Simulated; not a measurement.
# BePd3: a trial structure relaxed, part 2 of 4

Where does BePd3 go from the start given, TiAl3 (D0_22) type (I4/mmm, No. 139)?

DFT PBE, scalar-relativistic, plane waves, PAW.

### Step 3. A loose first relaxation

Contents of input.yaml:

```yaml
crystal:
  lattice:
    - [-1.8066012173, 1.8066012173, 4.0355247972]
    - [1.8066012173, -1.8066012173, 4.0355247972]
    - [1.8066012173, 1.8066012173, -4.0355247972]
  atoms:
    - { symbol: Be, position: [0.0, 0.0, 0.0] }
    - { symbol: Pd, position: [0.5, 0.5, 0.0] }
    - { symbol: Pd, position: [0.25, 0.75, 0.5] }
    - { symbol: Pd, position: [0.75, 0.25, 0.5] }
basis:
  ecutwfc: 420
kpoints:
  mp_grid: { grid: [6, 6, 6] }
hamiltonian:
  xc: pbe
scf:
  occupations: { method: gaussian, width: 0.1 }
  lower_state_search: "off"
output:
  forces: true
  stress: true
  eigenvalues: true
relax:
  adjacent_minimum: "off"
  f_tol: 0.04
  max_steps: 70
  cell: { stress_tol: 0.4 }
```

The run is started by

```sh
$ dft run input.yaml --threads 1 --pin off --max-ram 2560MiB --backend cpu --events-out ev --progress --plain --runs-dir out
```

The log of the run:

```text
Warning: RAYON_NUM_THREADS=1 ignored (pool sized by the plan → 1); use --threads N
Engine: dft, x86_64-unknown-linux-gnu
Pseudopotentials: kind: paw
Pseudopotential: Be, paw, valence charge 2, recommended cutoff 420 eV (normal), Be.paw
Pseudopotential: Pd, paw, valence charge 18, recommended cutoff 420 eV (normal), Pd.paw
Functional definition: PBE
  parameter kappa = 0.804
  parameter beta = 0.06672455060314922
  exchange = pbe_x(kappa = kappa, mu = beta*pi^2/3)
  correlation = pbe_c(beta = beta)
Crystal: 4 atoms, lattice volume = 52.685 Å³
Basis set: ecut = 420 eV, 1009 PW (Γ), exchange–correlation on 64×64×64 points (8 copies of the dense FFT grid, shifted against one another)
Bands: 34, of which v1, the nominal top of the filled ones, is band 28 counted from 1 (27 counted from 0)
Symmetry: 16 space group operations
Space group: I4/mmm (ITA 139), of the structure as read, at distance tolerance 3.7e-5 Å
k-points: 30 of 216
Non-local potential: Be, projectors of the file, l = 0: 2, l = 1: 2, l = 2: 1
Non-local potential: Pd, projectors of the file, l = 0: 2, l = 1: 2, l = 2: 2, l = 3: 1
PAW form: soft (Blöchl's): semilocal exchange-correlation on the pseudo side does not see the compensation charge
PAW one-centre angular grid: Be, 110 points (default); XC on 64 Gauss nodes
PAW one-centre angular grid: Pd, 590 points (default); XC on 64 Gauss nodes
Initial density: superposition of atomic densities (neutral atoms: chi_scale 0, normalization atom), corrected by the library's trained network
Initial wavefunctions: pseudopotential atomic-orbital guess
Functional: x = pbe(κ = 0.804, μ = 0.2195149727645171), c = pbe(β = 0.06672455060314922)
SCF iter   1: F=—  HF=-21011.737338 eV  |F-HF|=—  |Δ(HF+E_count)|=         —  Δρ=6.78e-3  dr2=8.55e-3  ethr=1.77e-3  ⟨swp⟩=5.3  Hψ=4130  notcnv=0
preconditioner: auto → Kerker (q_TF=auto, 2.756 Å⁻¹)  [metal: Δε(μ)=0.031 eV  Ē_g=8.140 eV  σ=0.100 eV  W_gap=0.17  n_scr=14 (ndim 8)  ℏωp=28.9 eV  f_vac=0.000  D(μ)=3.57/eV (n_scr^D=36)]
SCF iter   2: F=—  HF=-21011.736262 eV  |F-HF|=—  |Δ(HF+E_count)|=   1.08e-3  Δρ=3.31e-3  dr2=2.60e-3  ethr=1.53e-5  ⟨swp⟩=1.2  Hψ=1270  notcnv=0  defer=1
SCF iter   3: F=—  HF=-21011.735791 eV  |F-HF|=—  |Δ(HF+E_count)|=   4.71e-4  Δρ=7.10e-4  dr2=3.61e-4  ethr=4.64e-6  ⟨swp⟩=2.3  Hψ=1372  notcnv=0  defer=1
SCF iter   4: F=—  HF=-21011.735701 eV  |F-HF|=—  |Δ(HF+E_count)|=   9.01e-5  Δρ=2.21e-4  dr2=5.36e-5  ethr=6.45e-7  ⟨swp⟩=2.2  Hψ=1349  notcnv=0  defer=1
SCF iter   5: F=—  HF=-21011.735696 eV  |F-HF|=—  |Δ(HF+E_count)|=   5.06e-6  Δρ=6.30e-5  dr2=4.13e-6  ethr=9.58e-8  ⟨swp⟩=2.2  Hψ=1367  notcnv=0  defer=1
SCF iter   6: F=—  HF=-21011.735695 eV  |F-HF|=—  |Δ(HF+E_count)|=   6.07e-7  Δρ=2.27e-5  dr2=2.46e-7  ethr=7.37e-9  ⟨swp⟩=1.8  Hψ=1142  notcnv=0  defer=1
SCF iter   7: F=-21011.735695 eV  HF=-21011.735695 eV  |F-HF|=1.68e-8  |Δ(HF+E_count)|=   3.58e-8  Δρ=5.55e-6  dr2=2.08e-8  ethr=1.79e-10  ⟨swp⟩=6.9  Hψ=3813  notcnv=0
SCF 1 converged in 7 iterations: F = -21011.735695 eV  dr2 = 2.08e-8
relax step   1: F+E_penalty+E_count = -21011.73569519 eV  Δ(F+E_penalty+E_count) = +0.000e0 eV  max|allowed force component| = 6.072e-18 eV/Å  Δτ_max = 0.0000 Å  P = +11.238 GPa  Ω = 52.685 Å³  (7 SCF iters, dr2 threshold 1.00e-7 eV, accepted)
Crystal: 4 atoms, lattice volume = 57.098 Å³
Basis set: ecut = 420 eV, 1073 PW (Γ), exchange–correlation on 64×64×64 points (8 copies of the dense FFT grid, shifted against one another)
Initial density: handed on by an earlier stage of this run
Initial wavefunctions: those handed on with the density
iter 1 solved again at ethr=3.31e-4 eV; its pass at ethr=3.10e-3 eV (dr2=1.85e-1 eV) is discarded
SCF iter   1: F=—  HF=-21011.961450 eV  |F-HF|=—  |Δ(HF+E_count)|=         —  Δρ=1.49e-2  dr2=1.86e-1  ethr=3.31e-4  ⟨swp⟩=1.0  Hψ=4804  notcnv=0
preconditioner: auto → Kerker (q_TF=auto, 2.719 Å⁻¹)  [metal: Δε(μ)=0.018 eV  Ē_g=7.630 eV  σ=0.100 eV  W_gap=0.10  n_scr=14 (ndim 8)  ℏωp=27.8 eV  f_vac=0.000  D(μ)=3.18/eV (n_scr^D=32)]
SCF iter   2: F=—  HF=-21011.932859 eV  |F-HF|=—  |Δ(HF+E_count)|=   2.86e-2  Δρ=8.09e-3  dr2=6.32e-2  ethr=3.31e-4  ⟨swp⟩=1.0  Hψ=1021  notcnv=0
SCF iter   3: F=—  HF=-21011.917655 eV  |F-HF|=—  |Δ(HF+E_count)|=   1.52e-2  Δρ=1.51e-3  dr2=2.95e-3  ethr=1.13e-4  ⟨swp⟩=1.9  Hψ=1174  notcnv=0
SCF iter   4: F=—  HF=-21011.916933 eV  |F-HF|=—  |Δ(HF+E_count)|=   7.22e-4  Δρ=4.78e-4  dr2=1.15e-4  ethr=5.27e-6  ⟨swp⟩=1.9  Hψ=1291  notcnv=0
SCF iter   5: F=—  HF=-21011.916902 eV  |F-HF|=—  |Δ(HF+E_count)|=   3.09e-5  Δρ=8.90e-5  dr2=4.57e-6  ethr=2.06e-7  ⟨swp⟩=2.1  Hψ=1407  notcnv=0
SCF iter   6: F=-21011.916902 eV  HF=-21011.916902 eV  |F-HF|=8.57e-8  |Δ(HF+E_count)|=   3.96e-7  Δρ=2.18e-5  dr2=2.60e-7  ethr=7.14e-10  ⟨swp⟩=6.0  Hψ=4023  notcnv=0
SCF 2 converged in 6 iterations: F = -21011.916902 eV  dr2 = 2.60e-7
relax step   2: F+E_penalty+E_count = -21011.91690173 eV  Δ(F+E_penalty+E_count) = -1.812e-1 eV  max|allowed force component| = 7.806e-18 eV/Å  Δτ_max = 0.0000 Å  P = -3.839 GPa  Ω = 57.098 Å³  energy of the carried Pulay correction = -2.069e-3 eV  (6 SCF iters, dr2 threshold 4.00e-7 eV, accepted)
Crystal: 4 atoms, lattice volume = 56.075 Å³
iter 1 solved again at ethr=2.48e-5 eV; its pass at ethr=3.10e-3 eV (dr2=1.39e-2 eV) is discarded
SCF iter   1: F=—  HF=-21011.969259 eV  |F-HF|=—  |Δ(HF+E_count)|=         —  Δρ=4.58e-3  dr2=1.37e-2  ethr=2.48e-5  ⟨swp⟩=1.1  Hψ=5016  notcnv=0
preconditioner: auto → Kerker (q_TF=auto, 2.728 Å⁻¹)  [metal: Δε(μ)=0.048 eV  Ē_g=7.617 eV  σ=0.100 eV  W_gap=0.26  n_scr=14 (ndim 8)  ℏωp=28.1 eV  f_vac=0.000  D(μ)=3.42/eV (n_scr^D=36)]
SCF iter   2: F=—  HF=-21011.967134 eV  |F-HF|=—  |Δ(HF+E_count)|=   2.13e-3  Δρ=2.45e-3  dr2=4.10e-3  ethr=2.45e-5  ⟨swp⟩=1.0  Hψ=1020  notcnv=0
SCF iter   3: F=—  HF=-21011.966193 eV  |F-HF|=—  |Δ(HF+E_count)|=   9.41e-4  Δρ=4.41e-4  dr2=2.33e-4  ethr=7.33e-6  ⟨swp⟩=1.2  Hψ=1059  notcnv=0
SCF iter   4: F=—  HF=-21011.966146 eV  |F-HF|=—  |Δ(HF+E_count)|=   4.73e-5  Δρ=1.28e-4  dr2=1.07e-5  ethr=4.15e-7  ⟨swp⟩=1.9  Hψ=1234  notcnv=0
iter 5 did not close the SCF: its close was put off for the readings that it lacked (scf_convergence_deferred on its scf_iter line)
SCF iter   5: F=-21011.966143 eV  HF=-21011.966143 eV  |F-HF|=1.31e-7  |Δ(HF+E_count)|=   2.65e-6  Δρ=2.57e-5  dr2=3.70e-7  ethr=1.91e-8  ⟨swp⟩=2.0  Hψ=1412  notcnv=0
SCF iter   6: F=-21011.966143 eV  HF=-21011.966143 eV  |F-HF|=2.86e-9  |Δ(HF+E_count)|=   4.50e-8  Δρ=5.42e-6  dr2=1.51e-8  ethr=6.60e-10  ⟨swp⟩=2.3  Hψ=3479  notcnv=0
SCF 3 converged in 6 iterations: F = -21011.966143 eV  dr2 = 1.51e-8
relax step   3: F+E_penalty+E_count = -21011.96614310 eV  Δ(F+E_penalty+E_count) = -4.924e-2 eV  max|allowed force component| = 1.214e-17 eV/Å  Δτ_max = 0.0000 Å  P = -1.311 GPa  Ω = 56.075 Å³  energy of the carried Pulay correction = -1.687e-3 eV  (6 SCF iters, dr2 threshold 4.00e-7 eV, accepted)
Crystal: 4 atoms, lattice volume = 55.234 Å³
iter 1 solved again at ethr=3.14e-5 eV; its pass at ethr=3.10e-3 eV (dr2=1.76e-2 eV) is discarded
SCF iter   1: F=—  HF=-21011.990092 eV  |F-HF|=—  |Δ(HF+E_count)|=         —  Δρ=6.05e-3  dr2=1.71e-2  ethr=3.14e-5  ⟨swp⟩=1.2  Hψ=4876  notcnv=0
preconditioner: auto → Kerker (q_TF=auto, 2.735 Å⁻¹)  [metal: Δε(μ)=0.009 eV  Ē_g=7.778 eV  σ=0.100 eV  W_gap=0.05  n_scr=14 (ndim 8)  ℏωp=28.3 eV  f_vac=0.000  D(μ)=3.67/eV (n_scr^D=36)]
SCF iter   2: F=—  HF=-21011.987335 eV  |F-HF|=—  |Δ(HF+E_count)|=   2.76e-3  Δρ=3.18e-3  dr2=4.97e-3  ethr=3.05e-5  ⟨swp⟩=1.0  Hψ=1020  notcnv=0
SCF iter   3: F=—  HF=-21011.986189 eV  |F-HF|=—  |Δ(HF+E_count)|=   1.15e-3  Δρ=5.21e-4  dr2=2.53e-4  ethr=8.87e-6  ⟨swp⟩=1.3  Hψ=1073  notcnv=0
SCF iter   4: F=—  HF=-21011.986149 eV  |F-HF|=—  |Δ(HF+E_count)|=   3.98e-5  Δρ=1.45e-4  dr2=1.30e-5  ethr=4.51e-7  ⟨swp⟩=2.0  Hψ=1276  notcnv=0
SCF iter   5: F=—  HF=-21011.986146 eV  |F-HF|=—  |Δ(HF+E_count)|=   3.09e-6  Δρ=3.12e-5  dr2=7.35e-7  ethr=2.32e-8  ⟨swp⟩=2.0  Hψ=1424  notcnv=0
SCF iter   6: F=-21011.986146 eV  HF=-21011.986146 eV  |F-HF|=5.84e-9  |Δ(HF+E_count)|=   1.77e-7  Δρ=6.93e-6  dr2=2.46e-8  ethr=7.14e-10  ⟨swp⟩=5.1  Hψ=3788  notcnv=0
SCF 4 converged in 6 iterations: F = -21011.986146 eV  dr2 = 2.46e-8
relax step   4: F+E_penalty+E_count = -21011.98614620 eV  Δ(F+E_penalty+E_count) = -2.000e-2 eV  max|allowed force component| = 6.939e-18 eV/Å  Δτ_max = 0.0000 Å  P = +1.003 GPa  Ω = 55.234 Å³  energy of the carried Pulay correction = -1.405e-3 eV  (6 SCF iters, dr2 threshold 4.00e-7 eV, accepted)
Crystal: 4 atoms, lattice volume = 55.592 Å³
Basis set: ecut = 420 eV, 1089 PW (Γ), exchange–correlation on 64×64×64 points (8 copies of the dense FFT grid, shifted against one another)
iter 1 solved again at ethr=1.90e-6 eV; its pass at ethr=3.10e-3 eV (dr2=1.07e-3 eV) is discarded
SCF iter   1: F=—  HF=-21011.987313 eV  |F-HF|=—  |Δ(HF+E_count)|=         —  Δρ=1.16e-3  dr2=1.21e-3  ethr=1.90e-6  ⟨swp⟩=2.2  Hψ=4353  notcnv=0
preconditioner: auto → Kerker (q_TF=auto, 2.732 Å⁻¹)  [metal: Δε(μ)=0.052 eV  Ē_g=7.778 eV  σ=0.100 eV  W_gap=0.27  n_scr=14 (ndim 8)  ℏωp=28.2 eV  f_vac=0.000  D(μ)=3.36/eV (n_scr^D=34)]
SCF iter   2: F=—  HF=-21011.987132 eV  |F-HF|=—  |Δ(HF+E_count)|=   1.81e-4  Δρ=6.06e-4  dr2=3.60e-4  ethr=1.90e-6  ⟨swp⟩=1.0  Hψ=1020  notcnv=0
SCF iter   3: F=—  HF=-21011.987043 eV  |F-HF|=—  |Δ(HF+E_count)|=   8.85e-5  Δρ=1.45e-4  dr2=2.66e-5  ethr=6.43e-7  ⟨swp⟩=1.2  Hψ=1036  notcnv=0
SCF iter   4: F=—  HF=-21011.987036 eV  |F-HF|=—  |Δ(HF+E_count)|=   7.46e-6  Δρ=4.42e-5  dr2=1.13e-6  ethr=4.76e-8  ⟨swp⟩=1.7  Hψ=1091  notcnv=0
iter 5 did not close the SCF: its close was put off for the readings that it lacked (scf_convergence_deferred on its scf_iter line)
SCF iter   5: F=-21011.987036 eV  HF=-21011.987036 eV  |F-HF|=1.26e-9  |Δ(HF+E_count)|=   3.63e-7  Δρ=9.58e-6  dr2=2.96e-8  ethr=2.02e-9  ⟨swp⟩=2.0  Hψ=1488  notcnv=0
SCF iter   6: F=-21011.987036 eV  HF=-21011.987036 eV  |F-HF|=1.09e-11  |Δ(HF+E_count)|=   2.11e-9  Δρ=1.54e-6  dr2=1.06e-9  ethr=5.29e-11  ⟨swp⟩=2.0  Hψ=2998  notcnv=0
SCF 5 converged in 6 iterations: F = -21011.987036 eV  dr2 = 1.06e-9
relax step   5: F+E_penalty+E_count = -21011.98703552 eV  Δ(F+E_penalty+E_count) = -8.893e-4 eV  max|allowed force component| = 2.082e-17 eV/Å  Δτ_max = 0.0000 Å  P = -0.097 GPa  Ω = 55.592 Å³  energy of the carried Pulay correction = -1.569e-3 eV  (6 SCF iters, dr2 threshold 4.00e-7 eV, accepted)
Initial wavefunctions: pseudopotential atomic-orbital guess (no wavefunctions were taken with the density)
iter 1 solved again at ethr=5.99e-7 eV; its pass at ethr=3.10e-3 eV (dr2=3.35e-4 eV) is discarded
SCF iter   1: F=—  HF=-21011.988819 eV  |F-HF|=—  |Δ(HF+E_count)|=         —  Δρ=4.31e-4  dr2=5.76e-6  ethr=5.99e-7  ⟨swp⟩=2.6  Hψ=5988  notcnv=0
preconditioner: auto → Kerker (q_TF=auto, 2.732 Å⁻¹)  [metal: Δε(μ)=0.052 eV  Ē_g=7.769 eV  σ=0.100 eV  W_gap=0.27  n_scr=14 (ndim 8)  ℏωp=28.2 eV  f_vac=0.000  D(μ)=3.42/eV (n_scr^D=34)]
SCF iter   2: F=—  HF=-21011.988957 eV  |F-HF|=—  |Δ(HF+E_count)|=   1.38e-4  Δρ=2.17e-4  dr2=1.36e-6  ethr=1.03e-8  ⟨swp⟩=2.5  Hψ=1786  notcnv=0
SCF iter   3: F=—  HF=-21011.989006 eV  |F-HF|=—  |Δ(HF+E_count)|=   4.89e-5  Δρ=2.38e-5  dr2=3.74e-8  ethr=2.43e-9  ⟨swp⟩=2.5  Hψ=1573  notcnv=0
iter 4 did not close the SCF: its close was put off for the readings that it lacked (scf_convergence_deferred on its scf_iter line)
SCF iter   4: F=-21011.989006 eV  HF=-21011.989006 eV  |F-HF|=2.11e-10  |Δ(HF+E_count)|=   4.85e-7  Δρ=2.09e-6  dr2=1.32e-9  ethr=6.69e-11  ⟨swp⟩=2.3  Hψ=1429  notcnv=0
iter 5 did not close the SCF: its close was put off for the readings that it lacked (scf_convergence_deferred on its scf_iter line)
SCF iter   5: F=-21011.989006 eV  HF=-21011.989006 eV  |F-HF|=3.64e-11  |Δ(HF+E_count)|=  5.78e-10  Δρ=3.98e-7  dr2=5.57e-11  ethr=2.36e-12  ⟨swp⟩=2.5  Hψ=1454  notcnv=0
SCF iter   6: F=-21011.989006 eV  HF=-21011.989006 eV  |F-HF|=3.64e-12  |Δ(HF+E_count)|=  5.09e-11  Δρ=8.53e-8  dr2=5.02e-12  ethr=1.00e-12  ⟨swp⟩=1.7  Hψ=2330  notcnv=0
SCF 6 converged in 6 iterations: F = -21011.989006 eV  dr2 = 5.02e-12
relax step   6: F+E_penalty+E_count = -21011.98900615 eV  Δ(F+E_penalty+E_count) = -1.971e-3 eV  max|allowed force component| = 2.429e-17 eV/Å  Δτ_max = 0.0000 Å  P = -0.012 GPa  Ω = 55.592 Å³  stress off target by 8.37e-2 GPa  SCF on the basis re-selected at this cell (its energy is not comparable with the rows above)  (6 SCF iters)
basis re-selected at this cell: Δ(F+E_penalty+E_count) = -1.971e-3 eV, ΔP = +0.085 GPa vs the last step (what re-selecting the basis moved, of the pressure what is left beyond the Pulay correction that the steps carried, after the strain that the cell walked since its last selection, with what the two solves' SCF thresholds leave and, on support functions, any second-order correction that the steps lacked; it is no measure of the basis error at this ecutwfc). This SCF's stress stands 8.37e-2 GPa from its target on what of the cell is left free (relax.cell.stress_tol is 4.00e-1 GPa) and its largest allowed force component is 2.43e-17 eV/Å (relax.f_tol is 4.00e-2 eV/Å): within both
SCF converged after 6 iterations
Free energy (F): -21011.989006 eV
Harris-Foulkes:  -21011.989006 eV  (|F-HF|=3.64e-12)
Internal energy: -21011.971937 eV  (E = F + TS)
E sigma→0 (E₀):  -21011.980472 eV
Entropy (-TS):   -0.017069 eV (-4.267 meV/atom)
Fermi energy:    16.866216 eV
--- Per-component energies (eV) ---
  E_band       = -548.727738
  E_kinetic    = 1559.727984
  E_local      = -6435.487098  (includes V_loc(G=0)·N_el)
  E_nonlocal   = 654.960832
  E_hartree    = 2658.771548
  E_xc         = -525.390483
  E_vxc        = -655.246454  (∫ρ·V_xc dr)
  E_paw        = -11310.357111  (= ΣΔE_a)
  E_vpaw       = -990.226703  (= ΣTr[D̂ρ^β])
  E_aug_tail   = 0.000629  (compensation charges beyond the density's cutoff)
  E_ewald      = -7614.198236
  E_smearing   = -0.017069  (= −TS)
  E_closure    = 0.000000  (closes the sum)
  Σ components = -21011.989006   (vs F -21011.989006, Δ=0.00e0)
--- Forces (eV/Å), atoms counted from 1 ---
  atom   1  Be    -0.00000000     0.00000000    -0.00000000
  atom   2  Pd    -0.00000000    -0.00000000    -0.00000000
  atom   3  Pd    -0.00000000    -0.00000000     0.00000000
  atom   4  Pd    -0.00000000    -0.00000000     0.00000000
  max |Σ_I F_I| component: 4.16e-17 eV/Å
--- Stress (GPa, compression-positive) ---
        0.023931      -0.000000       0.000000
       -0.000000       0.023931      -0.000000
        0.000000       0.000000      -0.083735
  P = ⅓ Tr σ = -0.0120 GPa (-0.120 kbar)
--- Band table (eV; the first three rows and the last of 30) ---
  k-point 0: bands = ["-67.3318", "-67.2603", "-67.2573", "-33.1792", "-33.1378", "-33.1378", "-33.0762", "-33.0762", "-32.9671", "-32.8850", "-32.8850", "-32.8345", "9.1587", "11.8491", "12.1024", "12.1808", "13.0134", "13.0134", "13.5871", "13.5871", "13.7387", "15.1330", "15.6157", "15.6832", "16.1069", "16.1069", "16.2426", "17.1876", "18.8650", "22.1263", "22.1263", "23.7194", "24.7214", "24.7214"]
  k-point 1: bands = ["-67.3242", "-67.2626", "-67.2625", "-33.2068", "-33.1072", "-33.1009", "-33.0822", "-33.0784", "-32.9462", "-32.9419", "-32.8762", "-32.8446", "9.7641", "12.0954", "12.2943", "12.5057", "12.8223", "13.3634", "13.4088", "13.6290", "13.8768", "15.0040", "15.2292", "15.3741", "15.6589", "15.6721", "15.8414", "16.8655", "20.5578", "20.9164", "21.6946", "22.1593", "23.8083", "24.8022"]
  k-point 2: bands = ["-67.3064", "-67.2730", "-67.2697", "-33.2414", "-33.1532", "-33.1208", "-33.0350", "-33.0281", "-32.9585", "-32.9144", "-32.8771", "-32.8643", "11.2166", "11.6404", "12.6627", "12.8867", "13.1402", "13.2742", "13.7315", "13.9012", "14.3655", "14.4346", "14.6763", "15.1468", "15.2637", "15.5448", "15.9513", "16.7341", "18.5554", "19.0420", "20.8795", "22.3620", "23.2990", "23.6807"]
  k-point 29: bands = ["-67.2995", "-67.2926", "-67.2574", "-33.2108", "-33.2108", "-33.0154", "-33.0060", "-32.9691", "-32.9691", "-32.9621", "-32.9185", "-32.9185", "10.9882", "11.3870", "12.2129", "12.2794", "12.2794", "12.4345", "12.5932", "14.5524", "14.9267", "15.1649", "15.1649", "15.8590", "16.1687", "16.6587", "16.6587", "16.7642", "17.1848", "18.3476", "18.3476", "25.0373", "25.3803", "26.1176"]
--- Relaxed structure (5 steps of the walk, 5 accepted, 1 SCFs on fresh bases) ---
  F+E_penalty+E_count = -21011.98900615 eV   max|allowed force component| = 2.429e-17 eV/Å   (the final SCF, on the basis selected at the relaxed cell)
  cell:  # Å, volume = 55.5925 Å³
    - [-1.9257171548882648, 1.9257171548882648, 3.747751879578144]
    - [1.9257171548882648, -1.9257171548882648, 3.747751879578144]
    - [1.9257171548882648, 1.9257171548882648, -3.747751879578144]
  atoms:
    - { symbol: Be, position: [4.37247687086775e-36, -4.293355860823477e-34, -4.2496310921147994e-34] }
    - { symbol: Pd, position: [0.5, 0.5, -5.742414759339626e-34] }
    - { symbol: Pd, position: [0.25, 0.75, 0.5] }
    - { symbol: Pd, position: [0.75, 0.25, 0.5] }
```

Wall time 24 s (1 thread of Intel Xeon Platinum 8259CL at 2.50GHz (Skylake/Cascade Lake), shared host); peak memory 0.43 GiB.

Step by step:

```
step  energy from step 1 (eV/cell)  largest force component (eV/Å)  pressure (GPa)  volume (Å³)
   1                        0.0000                          0.0000           11.24        52.68
   2                       -0.1812                          0.0000           -3.84        57.10
   3                       -0.2304                          0.0000           -1.31        56.07
   4                       -0.2505                          0.0000            1.00        55.23
   5                       -0.2513                          0.0000           -0.10        55.59
   6                       -0.2533                          0.0000           -0.01        55.59
```

Step 1 is the start. Step 6 repeats the geometry before it on a plane-wave basis chosen anew for that cell, so its energy need not be comparable with the rows above.

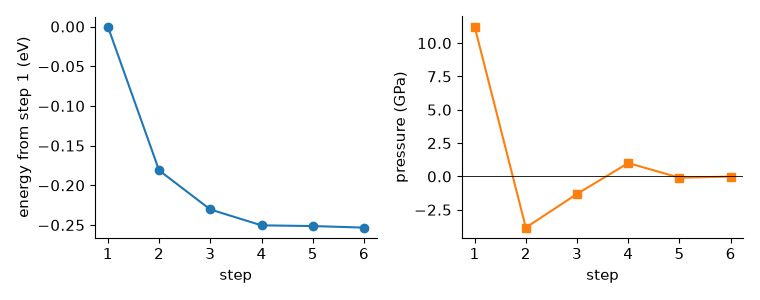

Energy and pressure along the relaxation.

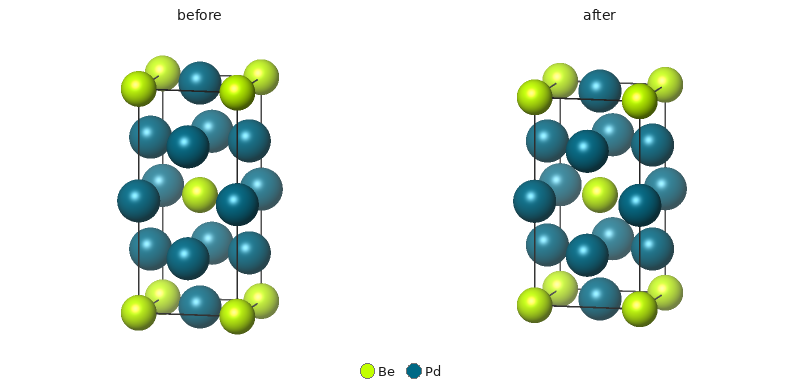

Before and after, at one scale.

Lengths and angles in the start's conventional setting:

|  | before | after | change |
| --- | --- | --- | --- |
| a (Å) | 3.613 | 3.851 | +6.6 % |
| b (Å) | 3.613 | 3.851 | +6.6 % |
| c (Å) | 8.071 | 7.496 | -7.1 % |
| volume (Å³/atom) | 13.17 | 13.90 | +5.5 % |
| shortest distance (Å) | 2.555 | 2.687 | +5.2 % |
| space group (0.01 Å) | I4/mmm | I4/mmm | same |

Forces and stress were held to the start's 16 operations: a distortion of lower symmetry was not tested.

(Part 2 of 4 ends here.)
